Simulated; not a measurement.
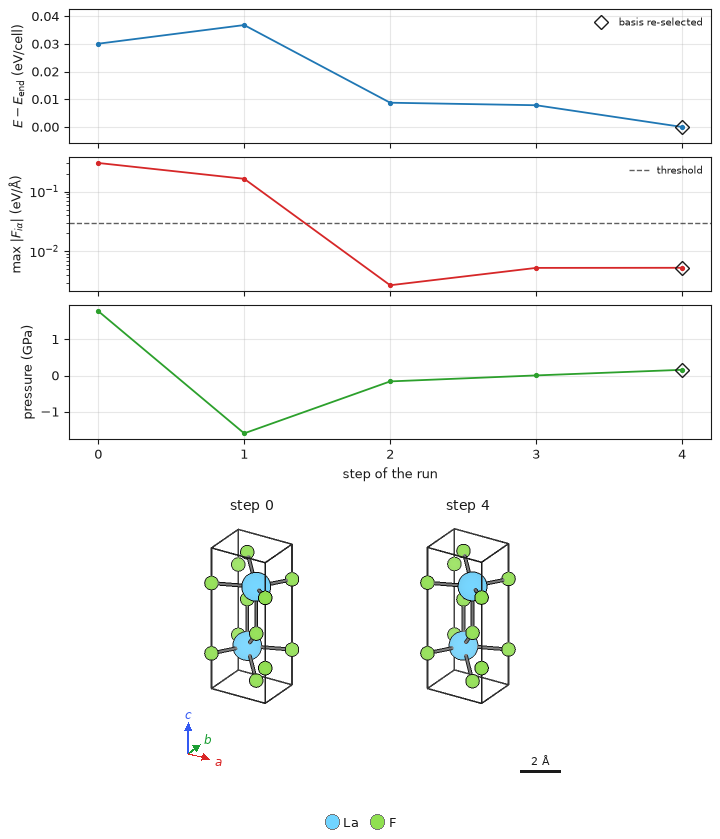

First and last geometry of a relaxation of a crystal of LaF₃ (built on the Na3As type) (coarse preliminary run), with the history of the run. The picture is a ball-and-stick view of the cell of the calculation, seen slightly off an axis.

Computed with DFT PBE, scalar-relativistic, plane waves, PAW.

Input
```yaml
crystal:
  lattice:
    - [4.1677214952, 0.0, 0.0]
    - [-2.0838607477, 3.6093526908, 0.0]
    - [0.0, 0.0, 7.3574045736]
  atoms:
    - { symbol: La, position: [0.3333333333, 0.6666666667, 0.25] }
    - { symbol: La, position: [0.6666666667, 0.3333333333, 0.75] }
    - { symbol: F, position: [0.0, 0.0, 0.25] }
    - { symbol: F, position: [0.0, 0.0, 0.75] }
    - { symbol: F, position: [0.3333333333, 0.6666666667, 0.917] }
    - { symbol: F, position: [0.6666666667, 0.3333333333, 0.417] }
    - { symbol: F, position: [0.6666666667, 0.3333333333, 0.083] }
    - { symbol: F, position: [0.3333333333, 0.6666666667, 0.583] }
basis:
  ecutwfc: 420
  ecutrho_ratio: 4
kpoints:
  mp_grid: { grid: [6, 6, 4] }
hamiltonian:
  xc: pbe
scf:
  occupations: { method: gaussian, width: 0.05 }
output:
  forces: true
  stress: true
  eigenvalues: true
relax:
  f_tol: 0.03
  max_steps: 60
  cell: { stress_tol: 0.3 }
```

Launched with:
```bash
dft run input.yaml --threads 4 --pin off --max-ram 8192MiB --backend cpu --events-out ev --progress --plain --runs-dir out
```

Q: What do the curves and the structures tell?

A: It converged. The largest moves relative to the cell, 0.033 Å, are those of F5, F6, F7 and F8. F7 goes along −c. La stays in place. The volume changes by +1.7 %, with a = b 4.168 → 4.195 Å (+0.7 %), c 7.357 → 7.384 Å (+0.4 %). Among the contacts that change: La1–F6 2.702 → 2.733 Å, La1–F5 2.450 → 2.426 Å, La1–F3 2.406 → 2.422 Å. The space group stays P6_3/mmc (No. 194). After 3 accepted moves (4 points after the start) the energy has fallen by 30.1 meV per cell of the calculation. The largest force component goes from 0.3 to 0.0053 eV/Å. Pressure: 1.78 GPa at the start and 0.16 GPa at the end. At 1 point the geometry stayed and the basis and grid were re-selected for the new cell (energy shift of 7.8 meV per cell of the calculation at most each time). The run took 5.8 s on 4 threads of Intel(R) Xeon(R) 6975P-C (Granite Rapids), on a shared host, peak memory 0.53 GiB.
